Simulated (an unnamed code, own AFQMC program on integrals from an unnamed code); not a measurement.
# BH (triplet): quantum Monte Carlo beside coupled cluster at distance B1–H2 = 2.683 Å, cc-pVTZ, part 2 of 2

unnamed code, Gaussian basis, and an in-house AFQMC program on its integrals; all values are calculated; cc-pVTZ, frozen cores. The steps go on from the part before.

## Step 13: Phaseless AFQMC, CISD trial on UHF

It reads the integrals that the CCSD(T) run on this determinant wrote.

The run is started by

```
afqmc ham --method phaseless --trial cisd --walkers 60 --populations 1 --least-time 40 --time-step 0.005 --steps-per-block 50 --equilibration-blocks 40 --max-blocks 300 --target-error 0.00048 --factor-cut 1e-05 --start spin_pure --seed 7015 --release-times 0.24,0.51,0.99,1.62,2.4 --release-step 0.03 --release-every 4 --taylor-order 6
```

Log:

```text
orbitals 43  electrons 3 1  factors 243 of 244
reference energy -25.03153857 Eh
CCSD correlation -0.06583987 Eh in 14 cycles, weight of the determinant in the CISD state 0.9279
energy of the start -25.097310 Eh
 block  time / (1/Eh)  mean weight  energy / Eh
     1     0.250  1.0002  -25.097453
     2     0.500  1.0002  -25.097915
     3     0.750  1.0014  -25.097990
     4     1.000  0.9996  -25.098046
     5     1.250  1.0000  -25.098071
     6     1.500  0.9998  -25.098562
     7     1.750  1.0006  -25.098623
     8     2.000  0.9988  -25.098556
     9     2.250  1.0009  -25.098802
    10     2.500  0.9999  -25.098733
    11     2.750  0.9996  -25.098787
    16     4.000  1.0003  -25.100753
    21     5.250  0.9990  -25.098596
    26     6.500  1.0000  -25.098911
    31     7.750  1.0006  -25.099373
    36     9.000  0.9998  -25.097958
    41    10.250  1.0010  -25.098459
    46    11.500  1.0009  -25.098888
    51    12.750  0.9996  -25.099313
    56    14.000  0.9986  -25.099497
    61    15.250  1.0005  -25.098159
    66    16.500  0.9997  -25.098557
    71    17.750  0.9999  -25.098847
    76    19.000  1.0002  -25.098822
    81    20.250  0.9991  -25.099195
    86    21.500  0.9990  -25.098552
    91    22.750  1.0007  -25.097893
    96    24.000  0.9992  -25.098945
   101    25.250  1.0014  -25.098996
   106    26.500  1.0006  -25.098985
   111    27.750  0.9992  -25.098878
   116    29.000  1.0006  -25.099055
   121    30.250  0.9995  -25.100966
   126    31.500  1.0001  -25.100387
   131    32.750  1.0027  -25.097853
   136    34.000  1.0003  -25.097946
   141    35.250  0.9995  -25.097809
   146    36.500  1.0004  -25.098684
   151    37.750  1.0001  -25.101164
   156    39.000  0.9992  -25.098784
   161    40.250  0.9989  -25.100344
   166    41.500  1.0008  -25.100087
   171    42.750  0.9992  -25.097746
   176    44.000  0.9998  -25.098653
   181    45.250  1.0016  -25.099244
   186    46.500  1.0006  -25.099365
   191    47.750  0.9998  -25.101065
   196    49.000  1.0002  -25.099857
blocks merged  error / Eh  count
     1  0.000078  160
     2  0.000095  80
     4  0.000115  40
     8  0.000144  20
    16  0.000165  10
released: time / (1/Eh)  energy / Eh  error  mean overlap
  0.24  -25.099157  0.000126  1.0088
  0.51  -25.099325  0.000116  1.0020
  0.99  -25.099108  0.000094  1.0153
  1.62  -25.099210  0.000106  1.0124
  2.40  -25.099286  0.000136  0.9960
energy -25.099059 +/- 0.000144 Eh
```

Energy -682.9802 ± 0.0039 eV. The run doesn't count as converged. Caveats: constraint bias not in the error; error not settled.

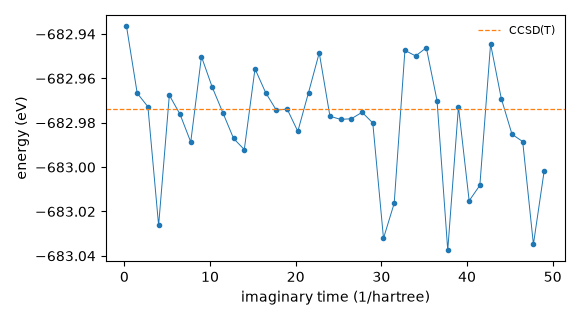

Block energies along the walk.

## Step 14: Phaseless AFQMC, single-determinant trial on UHF

It reads the integrals that the CCSD(T) run on this determinant wrote.

The run is started by

```
afqmc ham --method phaseless --trial hf --walkers 120 --populations 1 --least-time 40 --time-step 0.005 --steps-per-block 20 --equilibration-blocks 160 --max-blocks 600 --target-error 0.00144 --factor-cut 1e-05 --start spin_pure --seed 2953 --taylor-order 6
```

Log:

```text
orbitals 43  electrons 3 1  factors 243 of 244
reference energy -25.03153857 Eh
CCSD correlation -0.06583987 Eh in 14 cycles, weight of the determinant in the CISD state 0.9279
energy of the start -25.031970 Eh
 block  time / (1/Eh)  mean weight  energy / Eh
     1     0.100  1.0001  -25.040581
     2     0.200  1.0004  -25.047070
     3     0.300  1.0005  -25.053476
     4     0.400  1.0002  -25.057401
     5     0.500  1.0001  -25.063657
     6     0.600  1.0008  -25.068226
     7     0.700  1.0006  -25.071298
     8     0.800  1.0006  -25.074516
     9     0.900  1.0009  -25.077884
    10     1.000  1.0003  -25.076267
    15     1.500  1.0001  -25.081775
    29     2.900  0.9998  -25.099358
    43     4.300  0.9990  -25.102514
    57     5.700  0.9987  -25.107330
    71     7.100  1.0010  -25.105724
    85     8.500  0.9997  -25.084044
    99     9.900  1.0010  -25.088095
   113    11.300  1.0002  -25.087715
   127    12.700  0.9999  -25.097744
   141    14.100  0.9998  -25.099144
   155    15.500  0.9997  -25.101030
   169    16.900  1.0004  -25.096523
   183    18.300  0.9993  -25.104780
   197    19.700  0.9997  -25.092532
   211    21.100  1.0008  -25.089699
   225    22.500  1.0007  -25.074402
   239    23.900  1.0007  -25.093567
   253    25.300  1.0006  -25.091423
   267    26.700  1.0002  -25.105465
   281    28.100  0.9997  -25.091878
   295    29.500  0.9997  -25.087979
   309    30.900  1.0007  -25.097790
   323    32.300  1.0001  -25.105728
   337    33.700  0.9999  -25.086188
   351    35.100  0.9996  -25.093547
   365    36.500  1.0011  -25.087092
   379    37.900  0.9993  -25.093854
   393    39.300  1.0003  -25.093215
   407    40.700  1.0004  -25.084406
   421    42.100  0.9990  -25.093219
   435    43.500  1.0000  -25.090234
   449    44.900  1.0010  -25.107841
   463    46.300  1.0008  -25.098353
   477    47.700  1.0007  -25.112678
   491    49.100  1.0014  -25.089286
   505    50.500  1.0007  -25.094401
   519    51.900  1.0012  -25.101775
   533    53.300  0.9998  -25.087262
   547    54.700  1.0007  -25.088207
blocks merged  error / Eh  count
     1  0.000378  400
     2  0.000506  200
     4  0.000671  100
     8  0.000865  50
    16  0.001029  25
    32  0.001315  12
energy -25.093744 +/- 0.001029 Eh
```

Energy -682.8356 ± 0.0280 eV. Caveats: constraint bias not in the error. The error still grows with block length (0.0235 to 0.0358 eV), so the bar may be too small.

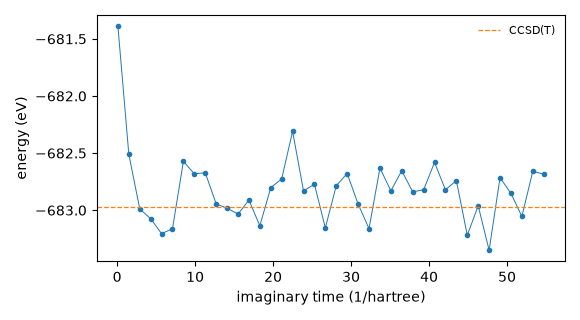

Block energies along the walk.

## Step 15: All levels side by side

The full CI on restricted orbitals is not used as the yardstick for these unrestricted rows.

On the UHF determinant, counted from CCSDT(Q) (a yardstick, not exact):

| level | energy (eV) | from CCSDT(Q) (kJ/mol) | statistical error (kJ/mol) |
| --- | --- | --- | --- |
| HF | -681.1429 | +177.9 |  |
| MP2 | -682.3594 | +60.5 |  |
| CCSD | -682.9345 | +5.0 |  |
| CCSD(T) | -682.9738 | +1.2 |  |
| CCSDT(Q) | -682.9866 | 0.0 |  |
| Phaseless AFQMC, single-determinant trial, step 0.005, 120 walkers | -682.8356 | +14.6 | 2.7 |

The functionals' totals stand on their own zeros and serve differences with other points: PBE -683.348 eV; r2SCAN -684.123 eV; PBE0 -683.585 eV; B3LYP -684.861 eV; wB97M-V -684.206 eV; B2PLYP -683.969 eV.

## Step 16: What came out

What follows sums up all 2 parts.

| quantity | value |
| --- | --- |
| CCSD(T) on UHF from CCSDT(Q) | +1.2 kJ/mol |
| Phaseless AFQMC, single-determinant trial on UHF from CCSDT(Q) | +14.6 ± 2.7 kJ/mol |

Error bars are statistical and leave out the constraint, the time step and what remains of the start.
